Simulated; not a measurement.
# From PBE to G0W0: ZrSeS (1T monolayer (Janus)), part 2 of 2

How far does one-shot GW move the PBE gap of ZrSeS (1T monolayer (Janus))?

PBE, then G0W0 on it, plane waves, PAW. Known limits of the many-body steps: not at the basis limit; coarse mesh for a sheet; no spin-orbit coupling.

So far. Step 2 (The PBE band structure): The gap is indirect, with the least direct gap 0.51 eV higher. Step 3 (One-shot GW): The gap on the mesh goes from 0.75 eV to 1.72 eV, a correction of +0.97 eV. Between the two edge states, bare exchange in place of the xc potential would open the gap by 6.51 eV, and correlation takes back 5.54 eV.

## Step 3: One-shot GW (continued)

Level of this step: G0W0 on PBE, plane waves, PAW; PAW set soft_1.

Limits: finite bands, cutoff and mesh; coarse mesh for a sheet; no spin-orbit coupling. v1 is the top filled band, c1 the lowest empty one. The levels before and after the correction (eV, zero at the valence-band top of each column):

|  | conduction bottom | valence top |
| --- | --- | --- |
| Kohn-Sham | 0.75 | 0.00 |
| G0W0 | 1.72 | 0.00 |

|  | level | occupation | energy (eV) |
| --- | --- | --- | --- |
| Kohn-Sham | Γ v2-v1 | 2 | 0.000 |
| Kohn-Sham | Γ c1-c2 | 0 | 1.256 |
| Kohn-Sham | (0 -0.5 0) v2 | 2 | -1.416 |
| Kohn-Sham | (0 -0.5 0) v1 | 2 | -1.011 |
| Kohn-Sham | (0 -0.5 0) c1 | 0 | 0.751 |
| Kohn-Sham | (0 -0.5 0) c2 | 0 | 2.805 |
| G0W0 | Γ v2-v1 | 2 | 0.000 |
| G0W0 | Γ c1-c2 | 0 | 2.337 |
| G0W0 | (0 -0.5 0) v2 | 2 | -1.514 |
| G0W0 | (0 -0.5 0) v1 | 2 | -1.082 |
| G0W0 | (0 -0.5 0) c1 | 0 | 1.723 |
| G0W0 | (0 -0.5 0) c2 | 0 | 3.956 |

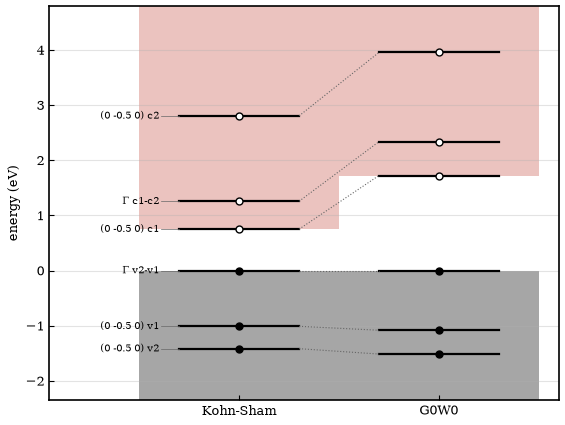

Levels before and after the correction. Shaded: valence and conduction bands. Filled marks are occupied levels, open marks empty ones.

How the two edges are built up, in eV (the quasiparticle level is the starting level plus Σx plus Σc less Vxc):

| run | edge | start | Σx | Σc | Vxc | Z | QP |
| --- | --- | --- | --- | --- | --- | --- | --- |
| G0W0 | valence top | -5.88 | -17.57 | 1.40 | -15.70 | 0.70 | -6.35 |
| G0W0 | conduction bottom | -5.13 | -10.06 | -4.13 | -14.70 | 0.69 | -4.62 |

## Step 4: Spin-orbit coupling

The many-body steps leave out spin-orbit coupling, so its effect is taken from a two-component run, with twice the bands.

This step: DFT, PBE with spin-orbit coupling, plane waves, PAW; PAW set soft_1.

input.yaml reads:

```yaml
crystal:
  lattice:
    - [3.7477856942, 0.0, 0.0]
    - [-1.8738928471, 3.2456776191, 0.0]
    - [0.0, 0.0, 29.2]
  atoms:
    - { symbol: Zr, position: [0.0, 0.0, 0.504270718] }
    - { symbol: S, position: [0.3333333333, 0.6666666667, 0.551681759] }
    - { symbol: Se, position: [0.6666666667, 0.3333333333, 0.448318241] }
  periodic: [true, true, false]
kpoints:
  mp_grid: { grid: [9, 9, 1] }
  band_path:
    path:
      - [0, 0, 0]
      - [0.5, 0, 0]
      - [0.3333333333333, 0.3333333333333, 0]
      - [0, 0, 0]
    npoints: 10
hamiltonian:
  xc: pbe
  pseudopotentials: { kind: paw_fr, paw: { folder: soft_1 } }
scf:
  occupations: { method: fermi_dirac, width: 0.02 }
  n_extra_bands: 10
magnetization:
  noncollinear: true
  spin_orbit: true
output:
  eigenvalues: true
  write_density: true
  write_potential: true
  elf: true
  volumetric_format: npy
```

On the command line:

```
> dft run input.yaml --threads 4 --pin off --max-ram 17510MiB --backend cpu --events-out ev --progress --plain --runs-dir out
```

Numbers of over 12 decimals in the logs are rounded to 6 here.

What it wrote:

```text
[...]
non-collinear run that drives no moment, with spin-orbit: no starting moment large enough to seed its density (crystal.atoms[].spin), no starting occupations that ask for one, no magnetisation constraint and no magnetic field, so the semilocal B_xc is pinned to zero
Crystal: 3 atoms, lattice volume = 355.192 Å³
Basis set: ecut = 420 eV, 6973 PW (Γ)
Bands: 44, of which v1, the nominal top of the filled ones, is band 34 counted from 1 (33 counted from 0)
Symmetry: 6 space group operations + 6 with time reversal
[...]
k-points: 12 of 81 (time reversal used)
Projection manifold: j_resolved (fully-relativistic pseudo-atomic orbitals)
[...]
SCF iter   1: F=—  HF=-10561.097071 eV  |F-HF|=—  |Δ(HF+E_count)|=         —  Δρ=2.04e-2  dr2=2.40e0  dr2_m=0.00e0 (ungated)  ethr=3.10e-3  |M|=0.00e0 ∫|m|=0.00e0 μB  |m|>n=0.0e0 m-floor=0.0e0 τ_xc=0.0e0  β_m=0.30  ⟨swp⟩=15.5  Hψ=4006  notcnv=0  defer=2
[...]
SCF iter  11: F=-10560.419390 eV  HF=-10560.419390 eV  |F-HF|=6.24e-9  |Δ(HF+E_count)|=   1.59e-7  Δρ=2.19e-6  dr2=1.29e-8  dr2_m=0.00e0 (ungated)  ethr=2.94e-10  |M|=0.00e0 ∫|m|=0.00e0 μB  |m|>n=0.0e0 m-floor=0.0e0 τ_xc=0.0e0  ⟨swp⟩=18.7  Hψ=2891  notcnv=0
SCF 1 converged in 11 iterations: F = -10560.419390 eV  dr2 = 1.29e-8
[...]
SCF converged after 11 iterations
Magnetization: |M| = 0.0000 μB,  M = (+0.0000, +0.0000, +0.0000) μB
Absolute magnetization: 0.0000 μB (∫|m|)
  site 0: m = (+0.0000, +0.0000, +0.0000) μB, |m| = 0.0000 μB  (R = 1.06 Å)
  site 1: m = (+0.0000, +0.0000, +0.0000) μB, |m| = 0.0000 μB  (R = 1.06 Å)
  site 2: m = (+0.0000, +0.0000, +0.0000) μB, |m| = 0.0000 μB  (R = 1.12 Å)
Free energy (F): -10560.419390 eV
[...]
Internal energy: -10560.419390 eV  (E = F + TS)
E sigma→0 (E₀):  -10560.419390 eV
Fermi energy:    -5.453359 eV
[...]
--- Band table (eV; the first three rows and the last of 12) ---
  k-point 0: bands = [... 30 lower, -5.9839, -5.9839, -5.7696, -5.7696, -4.6168, -4.6168, -4.6116, -4.6116, ... 6 higher]
  k-point 1: bands = [... 30 lower, -6.7214, -6.5040, -6.2233, -6.2005, -4.5401, -4.5345, -4.1970, -4.1964, ... 6 higher]
  k-point 2: bands = [... 30 lower, -6.7727, -6.7038, -6.5240, -6.4865, -4.7330, -4.7218, -3.6134, -3.6085, ... 6 higher]
  k-point 11: bands = [... 30 lower, -7.8917, -7.8062, -7.7400, -7.7002, -3.9200, -3.9130, -3.4234, -3.3491, ... 6 higher]
  ° read free of the cell's end (the report's vacuum.weakly_bound_levels)
```

It took 42 s on 4 threads of Arm Neoverse V1, shared host; peak memory 1.6 GiB.

Numbers from this step:

| Item | Value |
| --- | --- |
| filled bands | 34 |
| gap | 0.6490 eV |
| valence top at | Γ |
| conduction bottom at | M |
| least direct gap | 1.153 eV |
| cell height | 29.20 Å |
| thickness between outer atoms | 3.018 Å |
| ionisation potential (top face) | 5.748 eV |
| electron affinity (top face) | 5.099 eV |

The gap stands −0.10 eV against PBE.

With spin-orbit coupling the PBE gap goes from 0.751 eV to 0.649 eV, a change of −0.102 eV, read at the same corners and edge points and on the mesh. Added to the G0W0 gap, 1.723 eV, it gives 1.622 eV.

## Step 5: Summary of results

| Property | Result |
| --- | --- |
| PBE gap | 0.75 eV, indirect |
| G0W0 gap on the mesh | 1.72 eV, from k = Γ to k = (0.000, -0.500, 0.000) |
| with the spin-orbit change | 1.62 eV |
| GW settings | 6×6×1 mesh, 688 empty bands, screening to 90 eV, PAW set soft_1 files |
| known limits | not at the basis limit; coarse mesh for a sheet |

**Reading.** G0W0 changes the gap by +0.97 eV, from 0.75 eV to 1.72 eV on the mesh: the valence edge shifts by −0.47 eV and the conduction edge by +0.51 eV on the run's own scale; in a sheet such absolute shifts are far from their band limit. Z is 0.70 and 0.69 at the edges. The GW step took 11 min, about 131 times the 5.2 s of the PBE step. Bands and cutoff are finite, so the gap is not at the basis limit. The miss can reach some tenths of an eV and take either sign; the mesh is an error of its own. The mesh in the plane is coarse for a sheet; gap and any exciton binding can still move on denser ones.

[Paths, hosts, dates, memory and timing lines, banners, echoed tables and standing remarks are left out of the program output.]

[Logs are printed without paths, hosts, clocks, repeated set-up lines and the standing remarks that a program may print on its own settings, such as how far it seeks lower states.]

[Runs of the session that timed out or met a known fault of the program may be left out.]

[Cells called generated may have been cut or substituted from an entry of the Crystallography Open Database or the Materials Project.]

[Hosts, paths, dates, database ids (printed as entryN), source tags and the programs' standing remarks are cut or masked in the printed files.]
